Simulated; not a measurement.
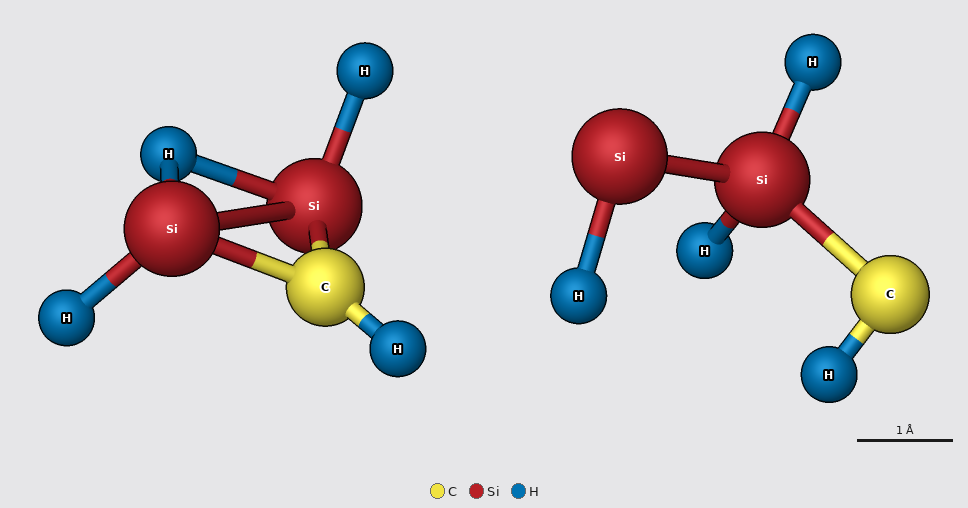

Two geometries of CH$_{4}$Si$_{2}$, drawn at one scale. One is the start of a relaxation, the other its converged end. The picture is a ball-and-stick view, seen at a tilt.

The calculation used an electronic-structure code, RKS PBE-D4/def2-SVP. (force threshold 0.03 eV/Å; at most 250 steps)

Question: Which of the two is the end point?

Answer: The left one is the relaxed one. Over 17 geometry steps the energy falls by 112.6 kcal/mol. Largest force component: 9.7 eV/Å at the start, 0.023 eV/Å at the end. The atom that moves furthest after the best rigid fit is an H atom (1.36 Å). By element the largest moves are H 1.36 Å, Si 1.04 Å, C 0.87 Å. Near-neighbour distances that change, for instance: C–Si 3.251 → 1.821 Å, H–Si 2.545 → 1.743 Å, Si–Si 1.888 → 2.652 Å, H–Si 1.420 → 1.740 Å. New bonds form: C–Si (3.25 → 1.82 Å). Bond angles that change, for instance: C–Si–Si 118.9° → 43.3°, Si–Si–H 99.6° → 40.5°, Si–C–H 94.6° → 133.1°.

Cost: the run behind this (7 atoms in its input) took 15 s of wall time on 2 threads of Arm Neoverse V2. The command was `dft run in.yaml --threads 2 --pin off --events-out ev --progress --plain --max-ram 4352MiB`. The host was shared, and the program was a development build.
